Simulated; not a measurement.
# C$_{2}$HFLi (charge −1): what the fields show

```xyz
5

C     0.0000    0.0000   -1.6264
C     0.0000    0.0000   -0.3906
F     0.0000    0.0000   -2.9451
Li    0.0000    0.0000    1.6240
H     0.0000    0.0000    3.3381
```

Geometry: B3LYP-D3(BJ)/def2-SVPD.

Method: isolated molecule in a Gaussian basis; Kohn-Sham density functional theory, functional PBE0.

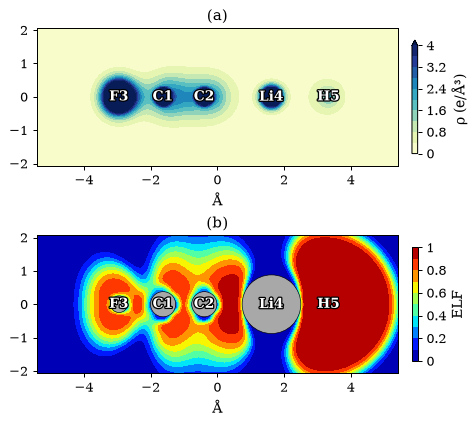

Figure 1. (a) total electron density; (b) electron localisation function on a plane that holds the molecular axis. Grey discs cover the atomic cores in the ELF map.

### Read the bonding off the picture.

The plane passes through C, F, Li and H nuclei. C–C (1.24 Å): the density is about 2.5 e/Å³ at the midpoint; the ELF peaks at about 0.80 between the atoms; a multiple bond. C–F (1.32 Å): ρ at the midpoint is about 2.4 e/Å³; the ELF peaks at about 0.85 between the atoms (a polar covalent bond). C–Li (2.01 Å): ρ at the midpoint is about 0.43 e/Å³; the ELF peaks at about 1 in the valence shell of C, 0.7 Å from its nucleus, and is about 0.90 at the midpoint. Li–H (1.71 Å): the density is about 0.22 e/Å³ at the midpoint; the ELF climbs to about 1 towards the hydrogen. The ELF also peaks beside F3, away from the bonds: lone-pair regions.

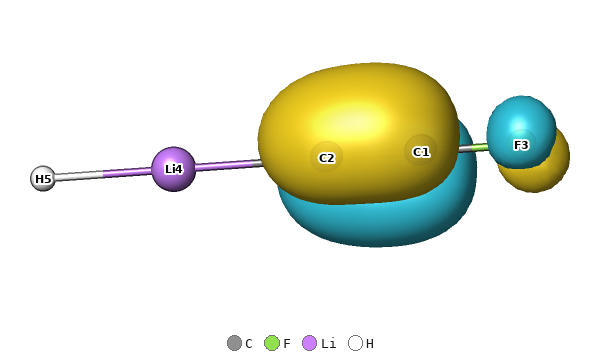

Figure 2. The HOMO−1 at ±0.15 Å⁻³ᐟ² (yellow and cyan are the two phases), seen from one side.

### Describe this orbital and give its energy.

By Hirshfeld shares it lies mainly on C2 (about 45 %), C1 (about 45 %) and F3 (about 10 %); π-bonding across C2–C1. It is one of a degenerate set, so its orientation is arbitrary. Its energy is −2.53 eV.

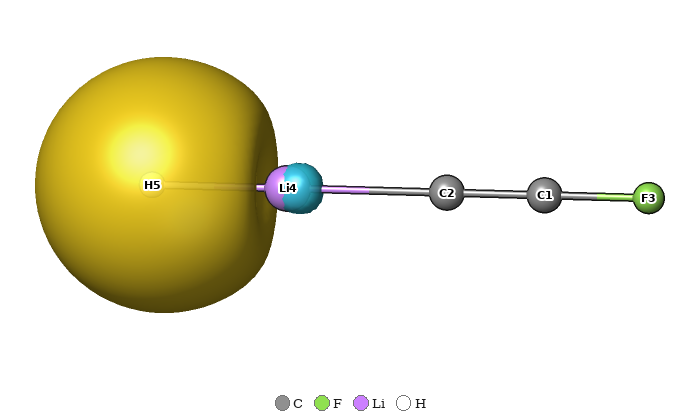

Figure 3. The HOMO at ±0.1 Å⁻³ᐟ² (yellow and cyan are the two phases), seen from one side.

### Describe this orbital and give its energy.

It lies mainly on H5 (about 75 %) and Li4 (about 25 %); it is of σ type. Its energy is −1.13 eV.

Run time: the run behind this (5 atoms in its input) needed 4.2 s (wall time) on one thread of Arm Neoverse V1. The command was `dft run input.yaml --threads 1 --pin off --max-ram 2610MiB --events-out events.jsonl --progress --plain --runs-dir runs`. The host was shared with other jobs. The program was a development build.
